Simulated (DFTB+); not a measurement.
Run report: CH7AlAs (charge −1), single-point calculation

CH7AlAs, charge −1, SMILES C[AsH][AlH3-], computed with GFN1-xTB, R-SCC, dispersion built in (DFTB+ 25.1).

The geometry comes from this level: GFN2-xTB.

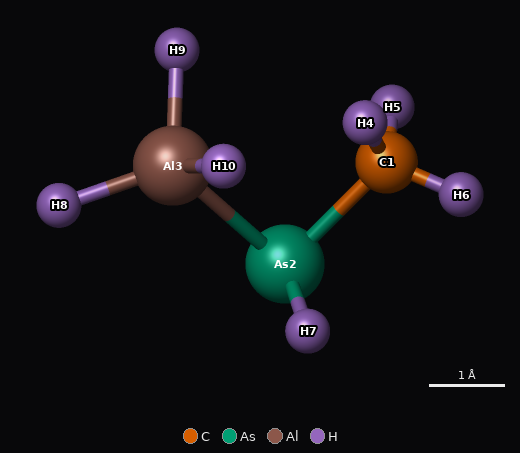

*The input geometry (ball-and-stick view, seen at a tilt; atoms are numbered from 1 in the order of the input). Sticks mark near contacts.*

Bond lengths as drawn: Al–As 2.49 Å, Al–H 1.61 to 1.63 Å, As–C 1.98 Å, As–H 1.53 Å and C–H 1.09 Å.

### The input (dftb_in.hsd)
```
Geometry = xyzFormat {
  <<< "input.xyz"
}
Hamiltonian = xTB {
  Method = "GFN1-xTB"
  Charge = -1
  Filling = MethfesselPaxton {
    Temperature [Kelvin] = 10
    Order = 2
  }
}
Options {
  WriteResultsTag = Yes
}
ParserOptions {
  ParserVersion = 14
}
```

### File input.xyz
```
10

C     -1.062920     0.926410    -0.525930
As    -0.497790    -0.841520    -1.220400
Al     0.883180    -0.943280     0.850140
H     -0.359030     1.294600     0.226230
H     -2.038620     0.827660    -0.043480
H     -1.155570     1.681190    -1.313260
H      0.737900    -0.288030    -1.937830
H      1.707650    -2.315380     1.056220
H     -0.115860    -0.665460     2.103520
H      1.901060     0.323800     0.804790
```

Launch command:
```bash
dftb+ > output.log
```

### Log
```
|  DFTB+ development version (commit: a23bfb2)

Reading input file 'dftb_in.hsd'
Parser version: 14

--------------------------------------------------------------------------------

Processed input in HSD format written to 'dftb_pin.hsd'

Starting initialization...
--------------------------------------------------------------------------------
WARNING!
-> Dipole printed for a charged system : origin dependent quantity
OpenMP threads:              1
Chosen random seed:          541035146
Current stacksize:           unlimited
Mode:                        Static calculation
Self consistent charges:     Yes
SCC-tolerance:                 0.100000E-04
Max. scc iterations:                    100
Shell resolved Hubbard:      Yes
Spin polarisation:           No
Nr. of up electrons:            10.000000
Nr. of down electrons:          10.000000
Periodic boundaries:         No
Electronic solver:           Relatively robust
Mixer:                       Broyden mixer
Mixing parameter:                  0.200000
Nr. of chrg. vec. in memory:            100
Max. SCC-cycles:                        100
tblite library version:      0.3.0
-> parametrization:          GFN1-xTB
-> repulsion:                Yes
-> dispersion:               Yes
-> halogen bonding:          Yes
-> electrostatics:           Yes
   -> isotropic:             Yes
   -> anisotropic:           No
   -> third-order:           Yes
Electronic temperature:              0.316682E-04 H      0.861734E-03 eV
Initial charges:             Set automatically (system chrg:  -0.100E+01)
Included shells:             C:  s, p
                            As:  s, p, d
                            Al:  s, p, d
                             H:  s, s2
Extra options:
                             Mulliken analysis

--------------------------------------------------------------------------------

***  Geometry step: 0

 iSCC Total electronic   Diff electronic      SCC error
    1   -0.87609873E+01    0.00000000E+00    0.12420731E+01
    2   -0.97421329E+01   -0.87609873E+01    0.95010190E+00
    3   -0.98103273E+01   -0.98114557E+00    0.72203424E+00
    4   -0.98106124E+01   -0.68194398E-01    0.25467145E+00
    5   -0.98155481E+01   -0.28512575E-03    0.93973089E-01
    6   -0.98174228E+01   -0.49356850E-02    0.11879842E-01
    7   -0.98174736E+01   -0.18746824E-02    0.12366449E-01
    8   -0.98175187E+01   -0.50862710E-04    0.17020026E-02
    9   -0.98175207E+01   -0.45084863E-04    0.35267234E-03
   10   -0.98175208E+01   -0.20218946E-05    0.13469013E-03
   11   -0.98175208E+01   -0.81828704E-07    0.19496841E-04
   12   -0.98175208E+01   -0.34940584E-08    0.88077854E-05

Total Energy:                       -9.7532555247 H         -265.3996 eV
Extrapolated to 0K:                 -9.7532555247 H         -265.3996 eV
Total Mermin free energy:           -9.7532555247 H         -265.3996 eV
Force related energy:               -9.7532555247 H         -265.3996 eV

--------------------------------------------------------------------------------
--------------------------------------------------------------------------------
SCC                                    +       0.01 ( 78.9%)       0.01 ( 81.2%)
--------------------------------------------------------------------------------
Missing                                +       0.00 ( 21.1%)       0.00 ( 18.8%)
Total                                  =       0.02 (100.0%)       0.02 (100.0%)
--------------------------------------------------------------------------------
```

### File band.out
```
 KPT            1  SPIN            1  KWEIGHT    1.0000000000000000
     1    -13.9334  2.00000
     2    -11.8884  2.00000
     3     -9.3461  2.00000
     4     -9.2006  2.00000
     5     -8.3658  2.00000
     6     -7.5131  2.00000
     7     -6.5637  2.00000
     8     -6.1409  2.00000
     9     -5.9456  2.00000
    10     -4.3789  2.00000
    11     -0.2497  0.00000
    12      0.8450  0.00000
    13      1.3806  0.00000
    14      2.0134  0.00000
    15      2.3430  0.00000
    16      2.5154  0.00000
    17      3.2081  0.00000
    18      4.1898  0.00000
    19      4.4938  0.00000
    20      4.6057  0.00000
    21      4.7800  0.00000
    22      4.8822  0.00000
    23      5.1596  0.00000
    24      6.4609  0.00000
    25      6.6572  0.00000
    26      7.2743  0.00000
    27      9.7197  0.00000
    28     10.5558  0.00000
    29     12.6562  0.00000
    30     13.3799  0.00000
    31     16.3187  0.00000
    32     21.1107  0.00000
    33     27.6084  0.00000
    34     33.0351  0.00000
    35     34.7270  0.00000
    36     37.3514  0.00000
```

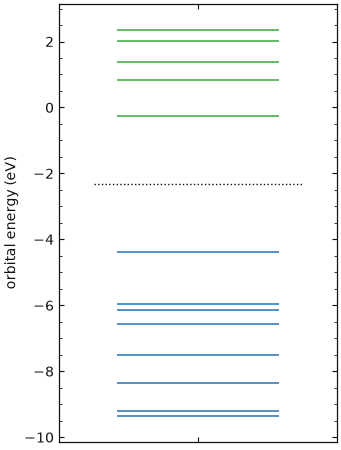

*Orbital energies near the frontier; the dotted line parts filled from empty levels, and levels within 0.02 eV of each other stand side by side.*

Highest filled −4.38 eV, lowest empty −0.25 eV, 4.13 eV apart.

### Key numbers

| quantity | value |
| --- | --- |
| outcome | converged |
| Mermin free energy | −9.753256 hartree |
| basis functions | 36 |
| HOMO | −4.38 eV |
| LUMO | −0.25 eV |
| hardware | 1 thread of Intel Xeon @ 2.50GHz (Skylake/Cascade Lake), 32 GiB of memory available, shared host |
| peak memory | 0.072 GiB |

### Remarks

Settings chosen away from the usual ones: electronic_temperature.

Timing: the DFTB+ run behind this (10 atoms in its input) took 0.06 s (wall time) on one thread of Intel Xeon Platinum 8259CL (Skylake/Cascade Lake). The machine was shared with other jobs, which can slow a run.
